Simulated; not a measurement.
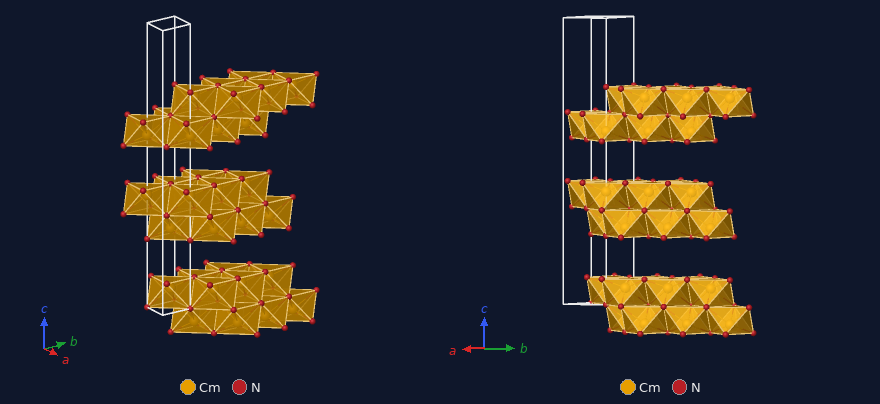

Polyhedra are drawn about Cm (bonds: Cm–N below 2.8 Å); other atoms are plain spheres. Two views of the same piece.

The compound is Cm2N3 (space group R-3m, No. 166), taken as the geometry relaxed at fixed volume with DFT PBE, scalar-relativistic, plane waves, PAW; the starting structure was generated, so it need not be a known form of this composition.

Sharing among the drawn polyhedra:

| site | polyhedron | corner-sharing neighbours | edge-sharing | face-sharing | bond (Å) |
| --- | --- | --- | --- | --- | --- |
| Cm | CmN6 octahedron | 3 | 9 | 0 | 2.20–2.53 |

They form layers of corner- and edge-sharing octahedra parallel to (001).

Timing: the PBE fixed-volume relaxation behind this (5 atoms in its input) took 3.2 min of wall time on 4 threads (processor not recorded). The program was a development build.
